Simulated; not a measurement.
# Run report: SbAs, single-point calculation

- system: SbAs (Fm-3m, 2 atoms in the cell)
- method: DFT, LDA, plane waves, PAW

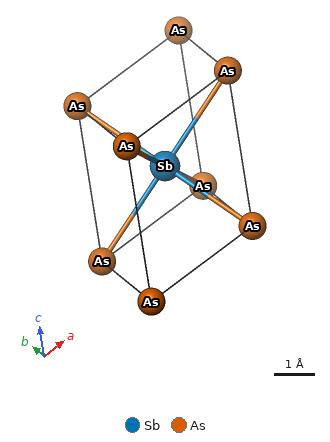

Fig. 1: The structure (ball-and-stick view of the reduced cell, seen slightly off an axis). Near neighbours in the crystal (not all of them lie inside the picture): Sb has 6 As at 2.86 Å; As has 6 Sb at 2.86 Å.

The input:
```yaml
crystal:
  lattice:
    - [2.0244473092, 1.1688151989, 3.3062258431]
    - [-2.0244473092, 1.1688151989, 3.3062258431]
    - [0.0, -2.3376303978, 3.3062258431]
  atoms:
    - { symbol: Sb, position: [0.5, 0.5, 0.5] }
    - { symbol: As, position: [0.0, 0.0, 0.0] }
kpoints:
  mp_grid: { grid: [12, 12, 12] }
scf:
  occupations: { method: fermi_dirac, width: 0.05 }
  max_iter: 100
hamiltonian:
  xc: lda
  pseudopotentials: { kind: paw }
output:
  forces: true
  stress: true
  eigenvalues: true
  efg: { contact_densities: true }
  populations: true
magnetization:
  spin_polarized: "yes please"
```

Hardware: 1 thread of Arm Neoverse N1, 24 GiB of memory available, shared host.

Run as:
```bash
dft run input.yaml --threads 1 --pin off --max-ram 2048MiB --backend cpu --events-out ev --progress --plain --runs-dir out
```

Log:
```
Error: YAML parse error: error: line 24 column 19: invalid boolean (strict mode expects true/false)
  --> <input>:24:19
   |
22 |   populations: true
23 | magnetization:
24 |   spin_polarized: "yes please"
   |                   ^ invalid boolean (strict mode expects true/false)
```

What the run reported:

```json
{"quantity": "outcome", "value": "refused by the program"}
{"quantity": "space group (tolerance 0.01 Å)", "value": "Fm-3m (225)"}
```

This input holds a deliberate fault: a value of the wrong type (`magnetization.spin_polarized`). The program refused the input: “YAML parse error: error: line 24 column 19: invalid boolean (strict mode expects true/false) --> <input>:24:19 | 22 | populations: true 23 | magnetization: 24 | spin_polarized: "yes please" | ^ invalid boolean (strict mode expects true/false)”

Time and hardware: the run behind this (2 atoms in its input) lasted 0.03 s of wall time on one thread of Arm Neoverse N1. The machine was shared, and the program was a development build.
